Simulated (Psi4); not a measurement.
**Stability calculation of BSiH₄**

BSiH₄, multiplicity 2, SMILES [BH][SiH3], set up with HSE06/DZP, UKS, dispersion D4 (Psi4 1.11).

The geometry comes from this level: GFN2-xTB.

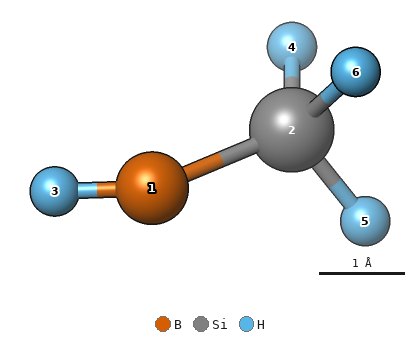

Fig. 1: The structure (ball-and-stick view, seen at a tilt; atoms are numbered from 1 in the order of the input).

Input file (input.in):
```
memory 1.6 GB

molecule geom {
  0 2
  B      0.938510    -0.830080     0.651420
  Si    -0.268720     0.378400    -0.198310
  H      1.206890    -1.921260     0.929580
  H     -1.511470    -0.138420    -0.820190
  H      0.392690     1.102720    -1.300860
  H     -0.757900     1.408630     0.738360
  symmetry c1
}

set {
  reference uks
  stability_analysis follow
  basis_guess 3-21G
}

e, wfn = energy('hse06-d4/DZP', return_wfn=True)
```

Launched with:
```bash
psi4 -i input.in -o input.out -n 1
```

What the program printed:
```
Psi4 1.11 release

  //>>>>>>>>>>>>>>>>>>>>>>>>>>>>>>>>>>>//
  //       Guess SCF, 3-21G Basis      //
  //<<<<<<<<<<<<<<<<<<<<<<<<<<<<<<<<<<<//

psi4.driver.p4util.exceptions.ValidationError: Stability analysis root following is only available for unrestricted Hartree--Fock, not present UKS

Printing out the relevant lines from the Psithon --> Python processed input file:
    ""","geom")
    core.IO.set_default_namespace("geom")
    core.set_global_option("REFERENCE", "uks")
    core.set_global_option("STABILITY_ANALYSIS", "follow")
    core.set_global_option("BASIS_GUESS", "3-21G")
--> e, wfn = energy('hse06-d4/DZP', return_wfn=True)

!----------------------------------------------------------------------------------!
!                                                                                  !
!  Stability analysis root following is only available for unrestricted Hartree--  !
!     Fock, not present UKS                                                        !
!                                                                                  !
!----------------------------------------------------------------------------------!

    Psi4 run time: 0:00:00.12
```

What the run reported:

- outcome: refused by the program
- hardware: 1 thread of Intel Xeon (Sapphire Rapids), 64 GiB of memory available, shared host

Settings chosen away from the usual ones: basis_guess set to 3-21G. The program refused the input: “Stability analysis root following is only available for unrestricted Hartree-- Fock, not present UKS”

Cost: the Psi4 run behind this (6 atoms in its input) lasted 0.98 s of wall time on one thread of Intel Xeon Platinum 8488C (Sapphire Rapids). The machine was shared with other jobs, which can slow a run.
